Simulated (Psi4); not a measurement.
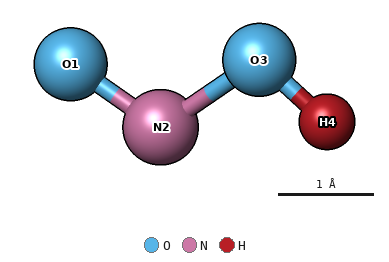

**Figure 1.** The input geometry (ball-and-stick view, seen at a tilt; atoms are numbered from 1 in the order of the input). Bond lengths as drawn: H–O 0.97 Å and N–O 1.16 to 1.40 Å.

# NHO$_{2}$ (charge +1): energy and gradient calculation

- system: NHO$_{2}$ (nitrous acid), charge +1, multiplicity 2
- method: HF/STO-3G, UHF (Psi4 1.11)

The geometry is that of the parent species in another charge or spin state. The geometry comes from this level: PBE0-D4/def2-TZVP.

The input (calc.py):
```python
import psi4

psi4.set_memory('2200 MB')
psi4.set_num_threads(1)
psi4.core.set_output_file('hno2.out', False)

with open('hno2.xyz') as f:
    atoms = ''.join(f.readlines()[2:])
molecule = psi4.geometry('1 2\n' + atoms + 'symmetry c1\nno_reorient\nno_com')

psi4.set_options({
    'basis': 'STO-3G',
    'reference': 'uhf',
    'puream': True,
    'e_convergence': 1e-09,
    'd_convergence': 1e-08,
    'scf_type': 'pk',
    'maxiter': 100,
})

result, w = psi4.gradient("hf", return_wfn=True)
psi4.oeprop(w, "WIBERG_LOWDIN_INDICES", "LOWDIN_CHARGES", "MAYER_INDICES")
print('gradient / Eh bohr^-1')
print(result.np.round(6))
print(f'energy = {w.energy():.10f} Eh')
```

File hno2.xyz:
```
4
HNO2
O      0.413650     0.047230     1.437260
N      0.320150    -0.419400     0.377370
O     -0.362650     0.434660    -0.492650
H     -0.371140    -0.062490    -1.321980
```

Run as:
```bash
python calc.py
```

Output:
```
gradient() will perform analytic gradient computation.

   => Loading Basis Set <=

    Name: STO-3G
    Role: ORBITAL
    Keyword: BASIS

         ---------------------------------------------------------
                                   SCF
                              UHF Reference
                        1 Threads,   2098 MiB Core
         ---------------------------------------------------------

  ==> Geometry <==

    Molecular point group: c1
    Full point group: C1

    Geometry (in Angstrom), charge = 1, multiplicity = 2:

       Center              X                  Y                   Z               Mass
    ------------   -----------------  -----------------  -----------------  -----------------
         O            0.413650000000     0.047230000000     1.437260000000    15.994914619570
         N            0.320150000000    -0.419400000000     0.377370000000    14.003074004430
         O           -0.362650000000     0.434660000000    -0.492650000000    15.994914619570
         H           -0.371140000000    -0.062490000000    -1.321980000000     1.007825032230

  Running in c1 symmetry.

  Rotational constants: A =      2.89150  B =      0.36030  C =      0.32038 [cm^-1]
  Rotational constants: A =  86685.03259  B =  10801.58624  C =   9604.76285 [MHz]
  Nuclear repulsion =   70.553867106049779

  Charge       = 1
  Multiplicity = 2
  Electrons    = 23
  Nalpha       = 12
  Nbeta        = 11

  ==> Algorithm <==

  SCF Algorithm Type is PK.
  DIIS enabled.
  MOM disabled.
  Fractional occupation disabled.
  Guess Type is SAD.
  Energy threshold   = 1.00e-09
  Density threshold  = 1.00e-08
  Integral threshold = 1.00e-12

  ==> Primary Basis <==

  Basis Set: STO-3G
    Blend: STO-3G
    Number of shells: 10
    Number of basis functions: 16
    Number of Cartesian functions: 16
    Spherical Harmonics?: true
    Max angular momentum: 1

  ==> Integral Setup <==

  Using in-core PK algorithm.
   Calculation information:
      Number of atoms:                   4
      Number of AO shells:              10
      Number of primitives:             30
      Number of atomic orbitals:        16
      Number of basis functions:        16

      Integral cutoff                 1.00e-12
      Number of threads:                 1

  Performing in-core PK
  Using 18632 doubles for integral storage.
  We computed 1478 shell quartets total.
  Whereas there are 1540 unique shell quartets.

  ==> DiskJK: Disk-Based J/K Matrices <==

    J tasked:                  Yes
    K tasked:                  Yes
    wK tasked:                  No
    Memory [MiB]:             1573
    Schwarz Cutoff:          1E-12

  Minimum eigenvalue in the overlap matrix is 2.5562918681E-01.
  Reciprocal condition number of the overlap matrix is 1.3440793906E-01.
    Using symmetric orthogonalization.

  ==> Pre-Iterations <==

  SCF Guess: Superposition of Atomic Densities via on-the-fly atomic UHF (no occupation information).

   -------------------------
    Irrep   Nso     Nmo
   -------------------------
     A         16      16
   -------------------------
    Total      16      16
   -------------------------

  ==> Iterations <==

                        Total Energy        Delta E     RMS |[F,P]|

   @UHF iter SAD:  -200.40709078060101   -2.00407e+02   0.00000e+00
   @UHF iter   1:  -201.46953194600565   -1.06244e+00   2.74265e-02 ADIIS/DIIS
   @UHF iter   2:  -201.54834717113678   -7.88152e-02   2.01919e-02 ADIIS/DIIS
   @UHF iter   3:  -201.60013994050564   -5.17928e-02   4.72028e-03 ADIIS/DIIS
   @UHF iter   4:  -201.60659464082715   -6.45470e-03   2.40807e-03 ADIIS/DIIS
   @UHF iter   5:  -201.60903567241002   -2.44103e-03   1.41048e-03 ADIIS/DIIS
   @UHF iter   6:  -201.61119023046621   -2.15456e-03   1.08907e-03 ADIIS/DIIS
   @UHF iter   7:  -201.61310852917930   -1.91830e-03   8.79721e-04 ADIIS/DIIS
   @UHF iter   8:  -201.61503293322363   -1.92440e-03   5.41096e-04 ADIIS/DIIS
   @UHF iter   9:  -201.61534576311169   -3.12830e-04   4.60332e-04 ADIIS/DIIS
   @UHF iter  10:  -201.61563807633189   -2.92313e-04   3.60090e-04 ADIIS/DIIS
   @UHF iter  11:  -201.61574176379719   -1.03687e-04   4.00733e-04 ADIIS/DIIS
   @UHF iter  12:  -201.61599253372535   -2.50770e-04   2.63430e-04 ADIIS/DIIS
   @UHF iter  13:  -201.61610633516318   -1.13801e-04   2.66366e-04 ADIIS/DIIS
   @UHF iter  14:  -201.61613791795685   -3.15828e-05   1.71249e-04 ADIIS/DIIS
   @UHF iter  15:  -201.61617401839777   -3.61004e-05   7.60984e-05 DIIS
   @UHF iter  16:  -201.61618136363123   -7.34523e-06   1.67560e-05 DIIS
   @UHF iter  17:  -201.61618159231827   -2.28687e-07   5.70194e-06 DIIS
   @UHF iter  18:  -201.61618160747295   -1.51547e-08   5.04262e-06 DIIS
   @UHF iter  19:  -201.61618163496246   -2.74895e-08   4.33911e-07 DIIS
   @UHF iter  20:  -201.61618163508990   -1.27443e-10   3.05787e-07 DIIS
   @UHF iter  21:  -201.61618163516516   -7.52607e-11   1.01766e-07 DIIS
   @UHF iter  22:  -201.61618163517738   -1.22213e-11   3.65376e-08 DIIS
   @UHF iter  23:  -201.61618163517915   -1.76215e-12   9.47645e-09 DIIS
  Energy and wave function converged.

  ==> Post-Iterations <==

   @Spin Contamination Metric:   1.811161848E-01
   @S^2 Expected:                7.500000000E-01
   @S^2 Observed:                9.311161848E-01
   @S   Expected:                5.000000000E-01
   @S   Observed:                5.000000000E-01

    Orbital Energies [Eh]
    ---------------------

    Alpha Occupied:

       1A    -21.048560     2A    -20.817020     3A    -16.046866
       4A     -2.049414     5A     -1.756707     6A     -1.301547
       7A     -1.175587     8A     -1.085444     9A     -1.062630
      10A     -0.963045    11A     -0.836584    12A     -0.813972

    Alpha Virtual:

      13A     -0.198930    14A      0.095250    15A      0.260075
      16A      0.384871

    Beta Occupied:

       1A    -21.015332     2A    -20.812900     3A    -16.055002
       4A     -1.974471     5A     -1.709154     6A     -1.235380
       7A     -1.058351     8A     -1.025717     9A     -1.005558
      10A     -0.849077    11A     -0.812013

    Beta Virtual:

      12A     -0.236751    13A     -0.199567    14A      0.157000
      15A      0.266558    16A      0.421525

    Final Occupation by Irrep:
              A
    DOCC [    11 ]
    SOCC [     1 ]
    NA   [    12 ]
    NB   [    11 ]

  @UHF Final Energy:  -201.61618163517915

   => Energetics <=

    Nuclear Repulsion Energy =             70.5538671060497791
    One-Electron Energy =                -407.8297673110741925
    Two-Electron Energy =                 135.6597185698452677
    Total Energy =                       -201.6161816351791458

  UHF NO Occupations:
  HONO-2 :   10  A 1.9811003
  HONO-1 :   11  A 1.9268551
  HONO-0 :   12  A 1.0000000
  LUNO+0 :   13  A 0.0731449
  LUNO+1 :   14  A 0.0188997
  LUNO+2 :   15  A 0.0012722
  LUNO+3 :   16  A 0.0000958

Computation Completed

Properties will be evaluated at   0.000000,   0.000000,   0.000000 [a0]

Properties computed using the SCF density matrix

 Multipole Moments:

 ------------------------------------------------------------------------------------
     Multipole            Electronic (a.u.)      Nuclear  (a.u.)        Total (a.u.)
 ------------------------------------------------------------------------------------

 L = 1.  Multiply by 2.5417464519 to convert [e a0] to [Debye]
 Dipole X            :         -4.1346218            4.3046260            0.1700042
 Dipole Y            :         -1.8761051            1.6191740           -0.2569311
 Dipole Z            :        -16.6289134           16.7741351            0.1452216
 Magnitude           :                                                    0.3405941

 ------------------------------------------------------------------------------------

	total time  =          0 seconds =       0.00 minutes

         ------------------------------------------------------------
                                   SCF GRAD
         ------------------------------------------------------------

  ==> Geometry <==

    Molecular point group: c1
    Full point group: C1

    Geometry (in Angstrom), charge = 1, multiplicity = 2:

       Center              X                  Y                   Z               Mass
    ------------   -----------------  -----------------  -----------------  -----------------
         O            0.413650000000     0.047230000000     1.437260000000    15.994914619570
         N            0.320150000000    -0.419400000000     0.377370000000    14.003074004430
         O           -0.362650000000     0.434660000000    -0.492650000000    15.994914619570
         H           -0.371140000000    -0.062490000000    -1.321980000000     1.007825032230

  Nuclear repulsion =   70.553867106049779

  ==> Basis Set <==

  Basis Set: STO-3G
    Blend: STO-3G
    Number of shells: 10
    Number of basis functions: 16
    Number of Cartesian functions: 16
    Spherical Harmonics?: true
    Max angular momentum: 1

  ==> DirectJKGrad: Integral-Direct SCF Gradients <==

    Gradient:                    1
    J tasked:                  Yes
    K tasked:                  Yes
    wK tasked:                  No
    Integrals threads:           1
    Schwarz Cutoff:          1E-12

  -Total Gradient:
     Atom            X                  Y                   Z
    ------   -----------------  -----------------  -----------------
       1       -0.024238861739    -0.062918336209    -0.181185181722
       2        0.011687470094     0.070294327667     0.151774396166
       3        0.011530919305    -0.037025808995    -0.021742557473
       4        0.001020472341     0.029649817538     0.051153343030

	total time  =          0 seconds =       0.00 minutes

Properties will be evaluated at   0.000000,   0.000000,   0.000000 [a0]
OEProp: No title given, name of density matrix used for the following properties is 'SCF alpha density'
  Lowdin Charges: (a.u.)
   Center  Symbol    Alpha    Beta     Spin     Total
       1     O     4.38510  3.25655  1.12855  0.35835
       2     N     3.18329  3.51510 -0.33180  0.30161
       3     O     4.08191  3.86738  0.21453  0.05071
       4     H     0.34969  0.36098 -0.01129  0.28933

  Total alpha = 12.00000, Total beta = 11.00000, Total charge =  1.00000

  Mayer Bond Indices:

  Total Bond Index:
  Irrep: 1 Size: 4 x 4

                 1                   2                   3                   4

    1     0.00000000000000     1.96241273815491     0.16479284191152     0.00609593542291
    2     1.96241273815491     0.00000000000000     1.03488204702805     0.00825789304307
    3     0.16479284191152     1.03488204702805     0.00000000000000     0.83943724422805
    4     0.00609593542291     0.00825789304307     0.83943724422805     0.00000000000000

  Alpha Contribution:
  Irrep: 1 Size: 4 x 4

                 1                   2                   3                   4

    1     0.00000000000000     0.72226092775988     0.06117360864576     0.00356147700251
    2     0.72226092775988     0.00000000000000     0.62647895012125     0.00591763470197
    3     0.06117360864576     0.62647895012125     0.00000000000000     0.41174407817729
    4     0.00356147700251     0.00591763470197     0.41174407817729     0.00000000000000

  Beta Contribution:
  Irrep: 1 Size: 4 x 4

                 1                   2                   3                   4

    1     0.00000000000000     1.24015181039503     0.10361923326576     0.00253445842039
    2     1.24015181039503     0.00000000000000     0.40840309690680     0.00234025834110
    3     0.10361923326576     0.40840309690680     0.00000000000000     0.42769316605076
    4     0.00253445842039     0.00234025834110     0.42769316605076     0.00000000000000

  Atomic Valences:

 #  #
 Irrep: 1
      1:    2.133301515489337
      2:    3.005552678226031
      3:    2.039112133167620
      4:    0.853791072694023

  Wiberg Bond Indices using Orthogonal Lowdin Orbitals:

  Total Bond Index:
  Irrep: 1 Size: 4 x 4

                 1                   2                   3                   4

    1     0.00000000000000     1.99073157703916     0.16667001157605     0.00620960493808
    2     1.99073157703916     0.00000000000000     1.06586133970838     0.00196362322460
    3     0.16667001157605     1.06586133970838     0.00000000000000     0.90798881625485
    4     0.00620960493808     0.00196362322460     0.90798881625485     0.00000000000000

  Alpha Contribution:
  Irrep: 1 Size: 4 x 4

                 1                   2                   3                   4

    1     0.00000000000000     0.74225884179072     0.06255672730084     0.00352818898088
    2     0.74225884179072     0.00000000000000     0.63433570640250     0.00162716968315
    3     0.06255672730084     0.63433570640250     0.00000000000000     0.44966048571324
    4     0.00352818898088     0.00162716968315     0.44966048571324     0.00000000000000

  Beta Contribution:
  Irrep: 1 Size: 4 x 4

                 1                   2                   3                   4

    1     0.00000000000000     1.24847273524844     0.10411328427521     0.00268141595720
    2     1.24847273524844     0.00000000000000     0.43152563330588     0.00033645354144
    3     0.10411328427521     0.43152563330588     0.00000000000000     0.45832833054161
    4     0.00268141595720     0.00033645354144     0.45832833054161     0.00000000000000

  Atomic Valences:

 #  #
 Irrep: 1
      1:    2.163611193553284
      2:    3.058556539972135
      3:    2.140520167539277
      4:    0.916162044417520
```

Standard output:
```
gradient / Eh bohr^-1
[[-0.024239 -0.062918 -0.181185]
 [ 0.011687  0.070294  0.151774]
 [ 0.011531 -0.037026 -0.021743]
 [ 0.00102   0.02965   0.051153]]
energy = -201.6161816352 Eh
```

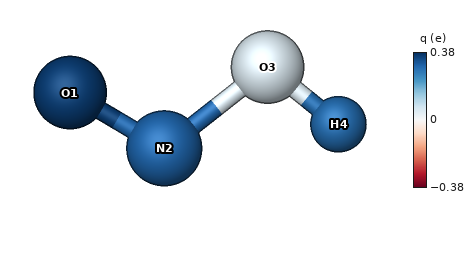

**Figure 2.** Löwdin charges, as the colour of each atom (ball-and-stick view, seen on its broad side; atoms are numbered from 1 in the order of the input). By element: O +0.05 to +0.36, N +0.30 and H +0.29 e.

Key numbers:

```json
{"quantity": "outcome", "value": "converged"}
{"quantity": "total energy", "value": "−201.616182 hartree"}
{"quantity": "basis functions", "value": "16"}
{"quantity": "largest force", "value": "9.941 eV/Å"}
{"quantity": "⟨S²⟩", "value": "0.931"}
{"quantity": "hardware", "value": "1 thread of Intel Xeon @ 2.50GHz (Skylake/Cascade Lake), 160 GiB of memory available, shared host"}
{"quantity": "wall time", "value": "2.2 s"}
{"quantity": "peak memory", "value": "0.18 GiB"}
```

Remarks:

Further notes kept with the run: spin contaminated. ⟨S²⟩ is 0.93 against 0.75 for a pure state: the solution is spin-contaminated.
